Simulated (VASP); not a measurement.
**Geometry relaxation, with input and output: LiMo**

System: LiMo (2 atoms in the cell).
Method: Kohn-Sham DFT of a periodic cell, PBE, VASP PAW PBE potentials, recommended (VASP 6.6.1).

The structure was built on a prototype by a generator; it need not be a known phase.

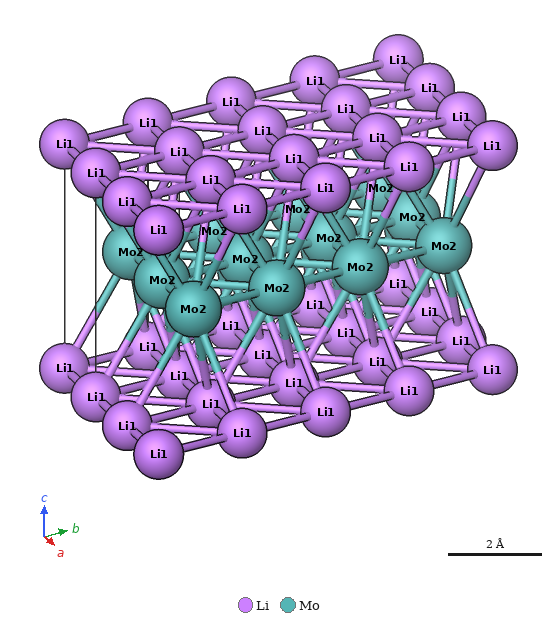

**Figure 1.** The structure as given in the input (ball-and-stick view of the cell of the calculation, repeated 3 × 4 × 1, seen slightly off an axis; atoms are numbered from 1 in the order of the input).

INCAR
```
  PREC = Accurate
  ENCUT = 520
  EDIFF = 1E-7
  ISMEAR = -1
  SIGMA = 0.05
  LREAL = F
  LASPH = T
  NELM = 74
  ALGO = Normal
  ISIF = 2
  LWAVE = F
  LCHARG = F
  GGA = ZZ
  IBRION = 2
  NSW = 30
  EDIFFG = -0.02
```

KPOINTS
```
regular mesh
0
Gamma
  11 11 6
```

POSCAR
```
LiMo
1.0
    2.5665216000      0.0000000000      0.0000000000
   -1.2832608000      2.2226688000      0.0000000000
    0.0000000000      0.0000000000      5.0047100000
Li Mo
1 1
Direct
    0.0000000000      0.0000000000      0.0000000000
    0.3333300000      0.6666700000      0.5000000000
```

Launched with:
```bash
cat potpaw_PBE.64/Li_sv/POTCAR potpaw_PBE.64/Mo_sv/POTCAR > POTCAR
mpirun -np 1 vasp_std > vasp.out
```

Parts of OUTCAR
```
PREC = Accurate
   ENCUT = 520
   EDIFF = 1E-7
   ISMEAR = -1
   LREAL = F
   LASPH = T
   NELM = 74
   ISIF = 2
   GGA = ZZ
   IBRION = 2
   NSW = 30
   EDIFFG = -0.02
```

Outcome

- outcome: refused by the program
- space group (tolerance 0.01 Å): P-6m2 (187)
- hardware: 1 thread of Intel Xeon (Sapphire Rapids), 256 GiB of memory available, shared host

Diagnosis

Some settings of this run were drawn to be unusual or wrong (NELM set to 74; NSW set to 30; GGA set to ZZ). The program refused the input: “Error: One of the selected functionals does not exist. ---->  I REFUSE TO CONTINUE WITH THIS SICK JOB ... BYE!!! <----”

Cost: the PBE relaxation behind this (2 atoms in its input) lasted 0.6 s of wall time on one MPI rank of Intel Xeon Platinum 8488C (Sapphire Rapids). The machine was shared with other jobs.
